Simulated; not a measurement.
# States layer by layer in Te/Al(100)

The density of states of Te/Al(100), projected onto the atoms of each layer (PBE, 5 × 5 k-points in the plane). Symbols along the top name the layers, the dashed line is the Fermi level. The brightest or darkest 1 % of values share one colour.

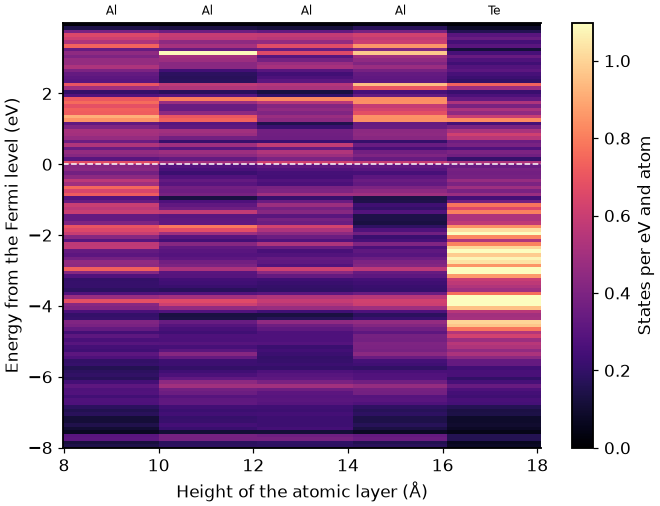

Within 1 eV of the Fermi level the Al layer at 9.0 Å has the most states, 0.48 per eV and atom, and the Al layers at 11.0 and 15.1 Å the fewest, 0.35. There is one Te atom to 16.4 Å² of surface. Te sits on the upper face alone, in hollows; whether it would rather sit elsewhere isn't told here. The lower face is bare. Spin–orbit coupling is left out.

Values given without a source come from calculations.

The run (relaxation of atoms and DOS, PBE, Al8Te, 18 atoms, k-mesh 5×5×1, cutoff 420 eV) took 61 s on 4 threads of Arm Neoverse V2, shared host.
